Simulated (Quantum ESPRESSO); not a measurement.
# The band structure of ZnBr₂

A single layer of ZnBr₂ with a hexagonal cell, 3.0 Å from its lowest to its highest nuclei, a = 3.800 Å in the plane. The plot shows bands calculated in Quantum ESPRESSO with the PBE functional and spin–orbit coupling (a plane-wave cutoff of 1034 eV). Dots are the computed points. Zero is the top of the valence band.

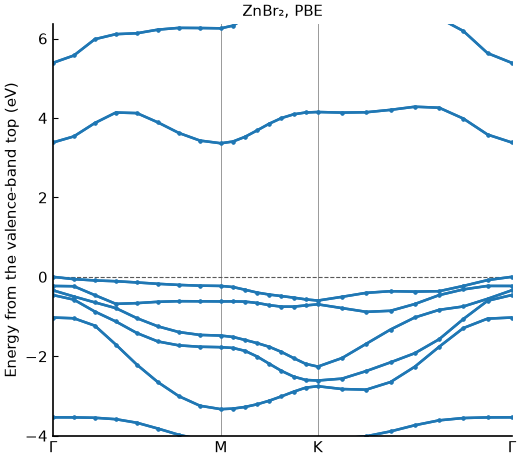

Along this path the valence-band top lies at Γ and the conduction-band bottom at M. That makes an indirect gap of 3.36 eV. Vertical transitions start at 3.38 eV, at Γ. The top valence bands (5 of them) reach down to −3.3 eV. Gaps from PBE tend to fall short of measured ones, often by a third or more.

| point | highest filled (eV) | lowest empty (eV) | difference (eV) |
| --- | --- | --- | --- |
| Γ | 0.00 | 3.38 | 3.38 |
| M | −0.23 | 3.36 | 3.59 |
| K | −0.60 | 4.15 | 4.75 |

Measured cost of this study's runs, whether or not they are used above (Quantum ESPRESSO's pw.x, PBE, spin-orbit, ZnBr2, 3 atoms, cutoff 76 Ry), all on 4 MPI ranks of Intel Xeon 6975P-C (Granite Rapids), shared host:

| run | k-mesh | wall time |
| --- | --- | --- |
| SCF | 9×9×1 | 1.8 min |
| bands at fixed density | – | 66 s |

Each time is that of one step. Some steps read the files of earlier runs, which need not all be listed here.

[This study's Quantum ESPRESSO runs used version 7.5.]
